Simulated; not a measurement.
# Counting the atoms in a cell of In₂O

In₂O in the orthorhombic space group Cmmm, a = 5.481 Å, b = 8.506 Å and c = 3.145 Å. Cell and atoms were relaxed with PBE with D4 dispersion.

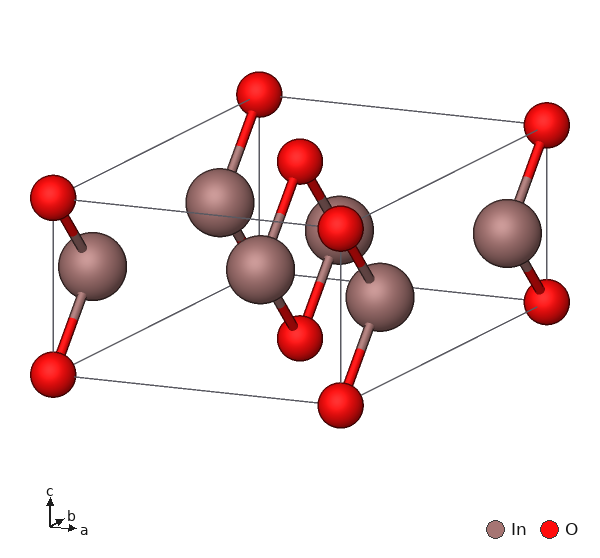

An atom on a face belongs half to this cell, one on an edge a quarter and one at a corner an eighth, since the neighbouring cells share it. That gives:

| element | place | drawn | share of each | atoms |
| --- | --- | --- | --- | --- |
| In | on a face | 4 | 1/2 | 2 |
| In | inside | 2 | 1 | 2 |
| O | at a corner | 8 | 1/8 | 1 |
| O | on a face | 2 | 1/2 | 1 |

So the cell holds 4 In and 2 O, which is two formula units of In₂O.

Its volume is 146.64 Å³ and the atoms in it weigh 491.27 u, so the density is 491.27 × 1.6605 / 146.64 = 5.56 g/cm³.

The structure was constructed for the calculation and doesn't come from an experiment.

The run (cell relaxation, PBE+D4, In2O, 3 atoms, k-mesh 10×10×14, cutoff 420 eV) took 17 s on 8 threads of Intel Xeon Platinum 8488C (Sapphire Rapids), shared host.
